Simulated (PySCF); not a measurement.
# C₂H₇BFP: core binding energies at several levels of theory, part 2 of 4

PySCF 2.14.0. Atoms count from 0. The steps go on from the part before.

## (5) X-ray photoelectron lines: PBE0, X2C

Job settings and geometry (Å):

```
{"job": {"kind": "xps", "xc": "PBE0"}, "charge": 0, "multiplicity": 1}
C     -1.415885    -0.575755    -1.033463
C     -1.347323    -0.285112     0.269663
B     -0.085894     0.129168     1.138497
F      0.325712    -0.769313     2.104172
P      1.544292     0.359174    -0.141316
H     -0.527299    -0.589755    -1.679934
H     -2.356057    -0.823767    -1.537683
H     -2.295671    -0.313661     0.829072
H     -0.069111     1.304646     1.514207
H      1.476608     1.477387    -1.006325
H      2.063295    -0.614358    -1.036138
H      2.727087     0.670292     0.570799
```

Level: delta-SCF UKS PBE0, pcX-2 on the ionised atom, pcseg-1 elsewhere, spin-free X2C.

Standard output:

```text
ground state, core basis on atom 0 (C), 140 functions
  cycle   1  E = -546.86891032  |g| = 5.09e-01
  cycle   2  E = -546.82784656  |g| = 7.27e-01
  cycle   3  E = -546.93198039  |g| = 7.58e-02
  cycle   4  E = -546.93312676  |g| = 3.16e-02
  cycle   5  E = -546.93335543  |g| = 7.83e-03
  cycle   6  E = -546.93337014  |g| = 3.38e-03
  cycle   7  E = -546.93337260  |g| = 5.10e-04
  cycle   8  E = -546.93337408  |g| = 1.13e-04
  E(ground) = -546.93323667 Eh
hole in C 1s of atom 0
  cycle   1  E = -535.71982085  |g| = 1.51e+00
  cycle   2  E = -535.20597299  |g| = 1.69e+00
  cycle   3  E = -536.24499158  |g| = 3.06e-01
  cycle   4  E = -536.28189318  |g| = 1.25e-01
  cycle   5  E = -536.28929654  |g| = 3.09e-02
  cycle   6  E = -536.28980729  |g| = 8.35e-03
  cycle   7  E = -536.28986396  |g| = 3.90e-03
  cycle   8  E = -536.28989510  |g| = 2.62e-03
  cycle   9  E = -536.28990507  |g| = 1.28e-03
  cycle  10  E = -536.28991064  |g| = 4.66e-04
  E(ion) = -536.28979537 Eh   <S^2> = 0.7773   hole on atom = 1.000   binding energy = 289.623 eV
ground state, core basis on atom 1 (C), 140 functions
  cycle   1  E = -546.93345774  |g| = 5.87e-02
  cycle   2  E = -546.93335876  |g| = 2.45e-02
  cycle   3  E = -546.93327342  |g| = 3.02e-02
  cycle   4  E = -546.93351371  |g| = 1.00e-03
  cycle   5  E = -546.93351235  |g| = 1.26e-04
  E(ground) = -546.93329060 Eh
hole in C 1s of atom 1
  cycle   1  E = -535.73461851  |g| = 1.52e+00
  cycle   2  E = -535.19534316  |g| = 1.73e+00
  cycle   3  E = -536.22866387  |g| = 4.05e-01
  cycle   4  E = -536.28319498  |g| = 1.96e-01
  cycle   5  E = -536.30241329  |g| = 2.59e-02
  cycle   6  E = -536.30284552  |g| = 6.68e-03
  cycle   7  E = -536.30294529  |g| = 5.02e-03
  cycle   8  E = -536.30301037  |g| = 3.50e-03
  cycle   9  E = -536.30305580  |g| = 1.65e-03
  cycle  10  E = -536.30306397  |g| = 6.91e-04
  cycle  11  E = -536.30306440  |g| = 1.57e-04
  E(ion) = -536.30285590 Eh   <S^2> = 0.7948   hole on atom = 1.000   binding energy = 289.269 eV
ground state, core basis on atom 2 (B), 140 functions
  cycle   1  E = -546.92984903  |g| = 4.75e-02
  cycle   2  E = -546.92985491  |g| = 1.82e-02
  cycle   3  E = -546.92988903  |g| = 1.41e-02
  cycle   4  E = -546.92993374  |g| = 3.14e-03
  cycle   5  E = -546.92993614  |g| = 3.49e-04
  E(ground) = -546.92990583 Eh
hole in B 1s of atom 2
  cycle   1  E = -539.32212733  |g| = 1.18e+00
  cycle   2  E = -538.83763984  |g| = 1.42e+00
  cycle   3  E = -539.68702836  |g| = 3.23e-01
  cycle   4  E = -539.72392407  |g| = 1.87e-01
  cycle   5  E = -539.74107884  |g| = 3.56e-02
  cycle   6  E = -539.74168528  |g| = 1.08e-02
  cycle   7  E = -539.74174294  |g| = 3.06e-03
  cycle   8  E = -539.74174745  |g| = 1.56e-03
  cycle   9  E = -539.74175068  |g| = 6.50e-04
  cycle  10  E = -539.74175173  |g| = 2.41e-04
  E(ion) = -539.74177427 Eh   <S^2> = 0.7661   hole on atom = 1.000   binding energy = 195.599 eV
ground state, core basis on atom 3 (F), 140 functions
  cycle   1  E = -546.98245556  |g| = 1.10e-01
  cycle   2  E = -546.98230385  |g| = 4.61e-02
  cycle   3  E = -546.98229791  |g| = 4.70e-02
  cycle   4  E = -546.98260272  |g| = 1.32e-03
  cycle   5  E = -546.98260281  |g| = 5.50e-04
  cycle   6  E = -546.98260290  |g| = 1.36e-04
  E(ground) = -546.98239935 Eh
hole in F 1s of atom 3
  cycle   1  E = -520.70965170  |g| = 2.60e+00
  cycle   2  E = -520.82532693  |g| = 1.98e+00
  cycle   3  E = -521.58908354  |g| = 2.73e-01
  cycle   4  E = -521.59194195  |g| = 2.10e-01
  cycle   5  E = -521.61680159  |g| = 3.05e-02
  cycle   6  E = -521.61723615  |g| = 9.67e-03
  cycle   7  E = -521.61728522  |g| = 1.15e-03
  cycle   8  E = -521.61728496  |g| = 4.23e-04
  E(ion) = -521.61707699 Eh   <S^2> = 0.7550   hole on atom = 1.000   binding energy = 690.226 eV
ground state, core basis on atom 4 (P), 151 functions
  cycle   1  E = -547.02708083  |g| = 2.51e-01
  cycle   2  E = -547.02626670  |g| = 1.04e-01
  cycle   3  E = -547.02635007  |g| = 9.94e-02
  cycle   4  E = -547.02792548  |g| = 4.51e-03
  cycle   5  E = -547.02792750  |g| = 1.07e-03
  cycle   6  E = -547.02792753  |g| = 3.32e-04
  E(ground) = -547.02803088 Eh
hole in P 1s of atom 4
  cycle   1  E = -466.90663180  |g| = 4.76e+00
  cycle   2  E = -465.55732600  |g| = 2.49e+00
  cycle   3  E = -463.31800720  |g| = 2.10e+00
  cycle   4  E = -467.97007007  |g| = 3.33e-01
  cycle   5  E = -468.00931355  |g| = 2.42e-01
  cycle   6  E = -468.03688737  |g| = 6.19e-02
  cycle   7  E = -468.03818362  |g| = 1.59e-02
  cycle   8  E = -468.03830800  |g| = 4.12e-03
  cycle   9  E = -468.03831516  |g| = 3.03e-03
  cycle  10  E = -468.03832048  |g| = 4.70e-04
  E(ion) = -468.03847866 Eh   <S^2> = 0.7518   hole on atom = 1.000   binding energy = 2149.415 eV
hole in P 2p of atom 4
  cycle   1  E = -541.58071454  |g| = 1.36e+00
  cycle   2  E = -541.03252989  |g| = 1.40e+00
  cycle   3  E = -541.84563836  |g| = 4.05e-01
  cycle   4  E = -541.94765716  |g| = 9.24e-02
  cycle   5  E = -541.95066359  |g| = 5.81e-02
  cycle   6  E = -541.95211798  |g| = 2.12e-02
  cycle   7  E = -541.95234954  |g| = 5.10e-03
  cycle   8  E = -541.95236500  |g| = 1.51e-03
  cycle   9  E = -541.95236667  |g| = 7.25e-04
  cycle  10  E = -541.95236675  |g| = 2.03e-04
  E(ion) = -541.95252421 Eh   <S^2> = 0.7527   hole on atom = 1.002   binding energy = 138.112 eV
  2p3/2 = 137.880 eV   2p1/2 = 138.762 eV
```

Wall time 33 s (1 thread of Arm Neoverse V2, shared host); peak memory 0.55 GiB.

The holes in one table. −ε is the ground-state orbital energy:

```
     hole  stands for                  environment  ΔSCF (eV; 2p as the shell's mean)  −ε (eV)   ⟨S²⟩
C1s on C0          C0         terminal =CH2 carbon                             289.62    278.2  0.777
C1s on C1          C1                    alkene CH                             289.27    277.8  0.795
B1s on B2          B2   boron bonded to C, F, P, H                             195.60    184.9  0.766
F1s on F3          F3         fluorine bonded to B                             690.23    673.1  0.755
P1s on P4          P4  phosphorus bonded to B, 3 H                            2149.42   2108.0  0.752
P2p on P4          P4  phosphorus bonded to B, 3 H                             138.17    130.6  0.753
```

With the spin-orbit splitting: P4 2p3/2 137.88, 2p1/2 138.76 eV. The table gives each 2p level as the mean over the whole 2p shell (two parts 2p3/2, one part 2p1/2), which differs a little from the single hole in the log.

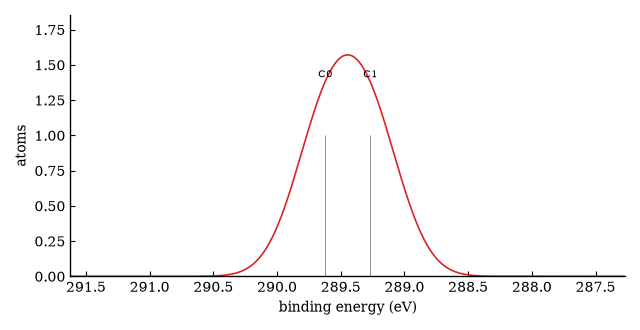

The C1s photoelectron lines, weighted by the number of atoms. Lines are broadened to a width of 0.60 eV (Gaussian).

## (6) X-ray photoelectron lines: PBE, X2C

Settings changed since step 5:

```diff
@@ -1,2 +1,2 @@
-{"job": {"kind": "xps", "xc": "PBE0"}, "charge": 0, "multiplicity": 1}
+{"job": {"kind": "xps", "xc": "PBE"}, "charge": 0, "multiplicity": 1}
 C     -1.415885    -0.575755    -1.033463
```

Method: delta-SCF UKS PBE, pcX-2 on the ionised atom, pcseg-1 elsewhere, spin-free X2C.

Standard output:

```text
ground state, core basis on atom 0 (C), 140 functions
  cycle   1  E = -546.79605721  |g| = 5.90e-01
  cycle   2  E = -546.55315296  |g| = 1.20e+00
  cycle   3  E = -546.88152971  |g| = 1.79e-01
  cycle   4  E = -546.88809884  |g| = 7.13e-02
  cycle   5  E = -546.88896348  |g| = 4.09e-02
  cycle   6  E = -546.88939080  |g| = 5.51e-03
  cycle   7  E = -546.88940076  |g| = 1.19e-03
  cycle   8  E = -546.88939982  |g| = 2.94e-04
  E(ground) = -546.88925980 Eh
hole in C 1s of atom 0
  cycle   1  E = -535.68950083  |g| = 1.52e+00
  cycle   2  E = -533.80125503  |g| = 2.29e+00
  cycle   3  E = -536.05012515  |g| = 6.47e-01
  cycle   4  E = -536.16989369  |g| = 4.76e-01
  cycle   5  E = -536.24663710  |g| = 1.63e-01
  cycle   6  E = -536.25880496  |g| = 3.98e-02
  cycle   7  E = -536.25980252  |g| = 6.88e-03
  cycle   8  E = -536.25982733  |g| = 3.08e-03
  cycle   9  E = -536.25983342  |g| = 1.12e-03
  cycle  10  E = -536.25983214  |g| = 4.29e-04
  E(ion) = -536.25972669 Eh   <S^2> = 0.7688   hole on atom = 1.000   binding energy = 289.244 eV
ground state, core basis on atom 1 (C), 140 functions
  cycle   1  E = -546.88934015  |g| = 7.34e-02
  cycle   2  E = -546.88884529  |g| = 4.68e-02
  cycle   3  E = -546.88812661  |g| = 6.89e-02
  cycle   4  E = -546.88942200  |g| = 6.08e-03
  cycle   5  E = -546.88943329  |g| = 6.55e-04
  cycle   6  E = -546.88943388  |g| = 3.13e-04
  E(ground) = -546.88918640 Eh
hole in C 1s of atom 1
  cycle   1  E = -535.70376966  |g| = 1.53e+00
  cycle   2  E = -534.47468126  |g| = 2.16e+00
  cycle   3  E = -536.17638688  |g| = 4.81e-01
  cycle   4  E = -536.22241524  |g| = 3.77e-01
  cycle   5  E = -536.26908629  |g| = 8.52e-02
  cycle   6  E = -536.27205138  |g| = 2.23e-02
  cycle   7  E = -536.27229158  |g| = 9.08e-03
  cycle   8  E = -536.27234138  |g| = 3.39e-03
  cycle   9  E = -536.27235367  |g| = 1.42e-03
  cycle  10  E = -536.27235837  |g| = 6.64e-04
  cycle  11  E = -536.27235762  |g| = 2.34e-04
  E(ion) = -536.27214024 Eh   <S^2> = 0.7764   hole on atom = 1.000   binding energy = 288.905 eV
ground state, core basis on atom 2 (B), 140 functions
  cycle   1  E = -546.88533213  |g| = 5.78e-02
  cycle   2  E = -546.88524964  |g| = 2.62e-02
  cycle   3  E = -546.88522956  |g| = 2.86e-02
  cycle   4  E = -546.88540016  |g| = 8.79e-03
  cycle   5  E = -546.88542032  |g| = 1.40e-03
  cycle   6  E = -546.88542291  |g| = 3.76e-04
  E(ground) = -546.88539426 Eh
hole in B 1s of atom 2
  cycle   1  E = -539.28947109  |g| = 1.19e+00
  cycle   2  E = -537.97667950  |g| = 1.94e+00
  cycle   3  E = -539.60109311  |g| = 4.39e-01
  cycle   4  E = -539.61492631  |g| = 4.08e-01
  cycle   5  E = -539.70874765  |g| = 9.44e-02
  cycle   6  E = -539.71295201  |g| = 2.56e-02
  cycle   7  E = -539.71327968  |g| = 5.94e-03
  cycle   8  E = -539.71329500  |g| = 3.79e-03
  cycle   9  E = -539.71329991  |g| = 8.36e-04
  cycle  10  E = -539.71330069  |g| = 2.32e-04
  E(ion) = -539.71334261 Eh   <S^2> = 0.7637   hole on atom = 1.000   binding energy = 195.161 eV
ground state, core basis on atom 3 (F), 140 functions
  cycle   1  E = -546.93752241  |g| = 1.40e-01
  cycle   2  E = -546.93667720  |g| = 8.61e-02
  cycle   3  E = -546.93641877  |g| = 9.58e-02
  cycle   4  E = -546.93776805  |g| = 6.59e-03
  cycle   5  E = -546.93777884  |g| = 2.23e-03
  cycle   6  E = -546.93777997  |g| = 5.59e-04
  cycle   7  E = -546.93778145  |g| = 8.37e-05
  E(ground) = -546.93754213 Eh
hole in F 1s of atom 3
  cycle   1  E = -520.66705912  |g| = 2.62e+00
  cycle   2  E = -520.22900911  |g| = 2.42e+00
  cycle   3  E = -521.41109527  |g| = 5.69e-01
  cycle   4  E = -521.37077848  |g| = 5.73e-01
  cycle   5  E = -521.57153800  |g| = 1.24e-01
  cycle   6  E = -521.57884938  |g| = 4.41e-02
  cycle   7  E = -521.57990884  |g| = 4.87e-03
  cycle   8  E = -521.57991960  |g| = 1.71e-03
  cycle   9  E = -521.57992096  |g| = 3.57e-04
  E(ion) = -521.57967829 Eh   <S^2> = 0.7540   hole on atom = 1.000   binding energy = 690.023 eV
ground state, core basis on atom 4 (P), 151 functions
  cycle   1  E = -546.98365644  |g| = 3.16e-01
  cycle   2  E = -546.98157909  |g| = 1.37e-01
  cycle   3  E = -546.97849368  |g| = 1.91e-01
  cycle   4  E = -546.98451661  |g| = 1.17e-02
  cycle   5  E = -546.98453257  |g| = 2.91e-03
  cycle   6  E = -546.98453495  |g| = 9.63e-04
  cycle   7  E = -546.98453572  |g| = 5.15e-04
  cycle   8  E = -546.98453604  |g| = 9.19e-05
  E(ground) = -546.98469247 Eh
hole in P 1s of atom 4
  cycle   1  E = -466.90341326  |g| = 4.79e+00
  cycle   2  E = -463.00314455  |g| = 3.23e+00
  cycle   3  E = -453.50789885  |g| = 3.65e+00
  cycle   4  E = -467.81232040  |g| = 6.58e-01
  cycle   5  E = -467.82582827  |g| = 7.27e-01
  cycle   6  E = -468.02913517  |g| = 1.86e-01
  cycle   7  E = -468.04038776  |g| = 9.09e-02
  cycle   8  E = -468.04343236  |g| = 5.00e-02
  cycle   9  E = -468.04477687  |g| = 1.07e-02
  cycle  10  E = -468.04484078  |g| = 1.69e-03
  cycle  11  E = -468.04484347  |g| = 5.97e-04
  cycle  12  E = -468.04484282  |g| = 1.83e-04
  E(ion) = -468.04505896 Eh   <S^2> = 0.7514   hole on atom = 1.000   binding energy = 2148.057 eV
hole in P 2p of atom 4
  cycle   1  E = -541.55098694  |g| = 1.38e+00
  cycle   2  E = -537.86475523  |g| = 2.41e+00
  cycle   3  E = -541.45400375  |g| = 8.71e-01
  cycle   4  E = -541.89259179  |g| = 2.32e-01
  cycle   5  E = -541.88055528  |g| = 2.87e-01
  cycle   6  E = -541.92170611  |g| = 9.01e-02
  cycle   7  E = -541.92631900  |g| = 2.24e-02
  cycle   8  E = -541.92652741  |g| = 1.04e-02
  cycle   9  E = -541.92657238  |g| = 2.12e-03
  cycle  10  E = -541.92657481  |g| = 7.10e-04
  cycle  11  E = -541.92657591  |g| = 1.23e-04
  E(ion) = -541.92678987 Eh   <S^2> = 0.7516   hole on atom = 1.002   binding energy = 137.633 eV
  2p3/2 = 137.406 eV   2p1/2 = 138.298 eV
```

Run time: 19 s. Hardware: 1 thread of Arm Neoverse V2, shared host; peak memory 0.55 GiB.

Binding energies by hole, beside the orbital energy of the ground state; the difference holds orbital relaxation and, for a density functional, its self-interaction error:

```
     hole  stands for                  environment  ΔSCF (eV; 2p as the shell's mean)  −ε (eV)   ⟨S²⟩
C1s on C0          C0         terminal =CH2 carbon                             289.24    268.9  0.769
C1s on C1          C1                    alkene CH                             288.90    268.5  0.776
B1s on B2          B2   boron bonded to C, F, P, H                             195.16    177.3  0.764
F1s on F3          F3         fluorine bonded to B                             690.02    659.2  0.754
P1s on P4          P4  phosphorus bonded to B, 3 H                            2148.06   2083.0  0.751
P2p on P4          P4  phosphorus bonded to B, 3 H                             137.70    124.4  0.752
```

With the spin-orbit splitting: P4 2p3/2 137.41, 2p1/2 138.30 eV. The table gives each 2p level as the mean over the whole 2p shell (two parts 2p3/2, one part 2p1/2), which differs a little from the single hole in the log.

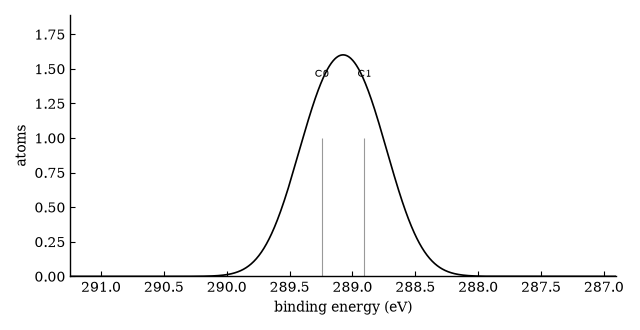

The C1s photoelectron lines, weighted by the number of atoms. Lines are broadened to a width of 0.60 eV (Gaussian).

## (7) X-ray photoelectron lines: HF, X2C

Settings changed since step 6:

```diff
@@ -1,2 +1,2 @@
-{"job": {"kind": "xps", "xc": "PBE"}, "charge": 0, "multiplicity": 1}
+{"job": {"kind": "xps", "xc": "HF"}, "charge": 0, "multiplicity": 1}
 C     -1.415885    -0.575755    -1.033463
```

With the program's defaults for keys left out, this is: delta-SCF UKS HF, pcX-2 on the ionised atom, pcseg-1 elsewhere, spin-free X2C.

Standard output:

```text
ground state, core basis on atom 0 (C), 140 functions
  cycle   1  E = -545.38113276  |g| = 5.34e-01
  cycle   2  E = -545.45773393  |g| = 2.77e-01
  cycle   3  E = -545.47186806  |g| = 6.91e-02
  cycle   4  E = -545.47358104  |g| = 1.03e-02
  cycle   5  E = -545.47364768  |g| = 3.40e-03
  cycle   6  E = -545.47365516  |g| = 1.19e-03
  cycle   7  E = -545.47365650  |g| = 6.84e-04
  cycle   8  E = -545.47365676  |g| = 1.76e-04
  E(ground) = -545.47365676 Eh
hole in C 1s of atom 0
  cycle   1  E = -534.24572311  |g| = 1.49e+00
  cycle   2  E = -534.57433450  |g| = 8.51e-01
  cycle   3  E = -534.81218507  |g| = 1.18e-01
  cycle   4  E = -534.81950772  |g| = 3.50e-02
  cycle   5  E = -534.82066773  |g| = 2.06e-02
  cycle   6  E = -534.82184883  |g| = 1.28e-02
  cycle   7  E = -534.82250989  |g| = 9.22e-03
  cycle   8  E = -534.82286159  |g| = 6.56e-03
  cycle   9  E = -534.82315725  |g| = 2.52e-03
  cycle  10  E = -534.82319881  |g| = 8.59e-04
  cycle  11  E = -534.82320113  |g| = 3.79e-04
  E(ion) = -534.82320113 Eh   <S^2> = 0.8721   hole on atom = 1.000   binding energy = 289.814 eV
ground state, core basis on atom 1 (C), 140 functions
  cycle   1  E = -545.47405699  |g| = 2.47e-02
  cycle   2  E = -545.47410774  |g| = 4.22e-03
  cycle   3  E = -545.47411194  |g| = 2.70e-03
  cycle   4  E = -545.47411363  |g| = 4.12e-04
  E(ground) = -545.47411363 Eh
hole in C 1s of atom 1
  cycle   1  E = -534.26379853  |g| = 1.49e+00
  cycle   2  E = -534.56422075  |g| = 8.86e-01
  cycle   3  E = -534.82586579  |g| = 1.37e-01
  cycle   4  E = -534.83495480  |g| = 3.90e-02
  cycle   5  E = -534.83630778  |g| = 2.30e-02
  cycle   6  E = -534.83789505  |g| = 1.82e-02
  cycle   7  E = -534.83927870  |g| = 1.59e-02
  cycle   8  E = -534.84091945  |g| = 1.34e-02
  cycle   9  E = -534.84287841  |g| = 5.39e-03
  cycle  10  E = -534.84299887  |g| = 2.13e-03
  cycle  11  E = -534.84302203  |g| = 1.18e-03
  cycle  12  E = -534.84302375  |g| = 4.97e-04
  E(ion) = -534.84302375 Eh   <S^2> = 1.0428   hole on atom = 1.000   binding energy = 289.287 eV
ground state, core basis on atom 2 (B), 140 functions
  cycle   1  E = -545.47135912  |g| = 3.09e-02
  cycle   2  E = -545.47151375  |g| = 5.83e-03
  cycle   3  E = -545.47152338  |g| = 2.51e-03
  cycle   4  E = -545.47152501  |g| = 5.58e-04
  cycle   5  E = -545.47152519  |g| = 2.45e-04
  E(ground) = -545.47152519 Eh
hole in B 1s of atom 2
  cycle   1  E = -537.85290825  |g| = 1.16e+00
  cycle   2  E = -538.13739689  |g| = 5.41e-01
  cycle   3  E = -538.25655358  |g| = 1.26e-01
  cycle   4  E = -538.26370580  |g| = 3.42e-02
  cycle   5  E = -538.26440331  |g| = 1.42e-02
  cycle   6  E = -538.26478879  |g| = 8.89e-03
  cycle   7  E = -538.26504441  |g| = 4.91e-03
  cycle   8  E = -538.26514041  |g| = 2.83e-03
  cycle   9  E = -538.26517425  |g| = 2.15e-03
  cycle  10  E = -538.26519572  |g| = 1.95e-03
  cycle  11  E = -538.26522166  |g| = 1.83e-03
  cycle  12  E = -538.26524270  |g| = 1.80e-03
  cycle  13  E = -538.26527353  |g| = 1.76e-03
  cycle  14  E = -538.26540280  |g| = 1.50e-03
  cycle  15  E = -538.26553847  |g| = 1.24e-03
  cycle  16  E = -538.26546882  |g| = 1.41e-03
  cycle  17  E = -538.26553786  |g| = 3.35e-04
  cycle  18  E = -538.26554068  |g| = 1.19e-04
  E(ion) = -538.26554068 Eh   <S^2> = 0.8571   hole on atom = 1.000   binding energy = 196.085 eV
ground state, core basis on atom 3 (F), 140 functions
  cycle   1  E = -545.52656085  |g| = 3.71e-02
  cycle   2  E = -545.52664728  |g| = 7.55e-03
  cycle   3  E = -545.52665510  |g| = 4.12e-03
  cycle   4  E = -545.52665750  |g| = 5.75e-04
  cycle   5  E = -545.52665770  |g| = 1.65e-04
  E(ground) = -545.52665770 Eh
hole in F 1s of atom 3
  cycle   1  E = -519.26550213  |g| = 2.56e+00
  cycle   2  E = -519.94442457  |g| = 1.15e+00
  cycle   3  E = -520.15801003  |g| = 7.81e-02
  cycle   4  E = -520.15960459  |g| = 1.74e-02
  cycle   5  E = -520.15980551  |g| = 7.33e-03
  cycle   6  E = -520.15984764  |g| = 2.58e-03
  cycle   7  E = -520.15985252  |g| = 7.00e-04
  cycle   8  E = -520.15985324  |g| = 4.30e-04
  E(ion) = -520.15985324 Eh   <S^2> = 0.7606   hole on atom = 1.000   binding energy = 690.266 eV
ground state, core basis on atom 4 (P), 151 functions
  cycle   1  E = -545.56946025  |g| = 9.97e-02
  cycle   2  E = -545.56991298  |g| = 3.63e-02
  cycle   3  E = -545.57009142  |g| = 1.17e-02
  cycle   4  E = -545.57011392  |g| = 9.26e-04
  cycle   5  E = -545.57011453  |g| = 3.16e-04
  E(ground) = -545.57011453 Eh
hole in P 1s of atom 4
  cycle   1  E = -465.34474277  |g| = 4.68e+00
  cycle   2  E = -466.33163996  |g| = 1.06e+00
  cycle   3  E = -466.44551961  |g| = 1.01e-01
  cycle   4  E = -466.44829239  |g| = 2.29e-02
  cycle   5  E = -466.44852572  |g| = 7.78e-03
  cycle   6  E = -466.44857601  |g| = 3.46e-03
  cycle   7  E = -466.44859782  |g| = 1.83e-03
  cycle   8  E = -466.44860733  |g| = 9.12e-04
  cycle   9  E = -466.44860994  |g| = 3.92e-04
  E(ion) = -466.44860994 Eh   <S^2> = 0.7549   hole on atom = 1.000   binding energy = 2153.006 eV
hole in P 2p of atom 4
  cycle   1  E = -540.12878619  |g| = 1.34e+00
  cycle   2  E = -540.45001749  |g| = 4.60e-01
  cycle   3  E = -540.48952835  |g| = 3.27e-02
  cycle   4  E = -540.49011874  |g| = 1.57e-02
  cycle   5  E = -540.49026759  |g| = 6.46e-03
  cycle   6  E = -540.49032475  |g| = 3.10e-03
  cycle   7  E = -540.49034526  |g| = 1.59e-03
  cycle   8  E = -540.49035237  |g| = 7.66e-04
  cycle   9  E = -540.49035409  |g| = 3.02e-04
  E(ion) = -540.49035409 Eh   <S^2> = 0.7594   hole on atom = 1.002   binding energy = 138.227 eV
  2p3/2 = 137.962 eV   2p1/2 = 138.815 eV
```

Run time: 20 s. Hardware: 1 thread of Arm Neoverse V2, shared host; peak memory 0.55 GiB.

The holes in one table. −ε is the ground-state orbital energy:

```
     hole  stands for                  environment  ΔSCF (eV; 2p as the shell's mean)  −ε (eV)   ⟨S²⟩
C1s on C0          C0         terminal =CH2 carbon                  289.81 (doubtful)    305.5  0.872
C1s on C1          C1                    alkene CH                  289.29 (doubtful)    305.1  1.043
B1s on B2          B2   boron bonded to C, F, P, H                  196.08 (doubtful)    207.3  0.857
F1s on F3          F3         fluorine bonded to B                             690.27    714.6  0.761
P1s on P4          P4  phosphorus bonded to B, 3 H                            2153.01   2183.0  0.755
P2p on P4          P4  phosphorus bonded to B, 3 H                             138.25    148.1  0.759
```

Doubtful: the ion did not converge, its hole moved, or its ⟨S²⟩ is well above 0.75.

With the spin-orbit splitting: P4 2p3/2 137.96, 2p1/2 138.81 eV. The table gives each 2p level as the mean over the whole 2p shell (two parts 2p3/2, one part 2p1/2), which differs a little from the single hole in the log.

(Part 2 of 4 ends here.)
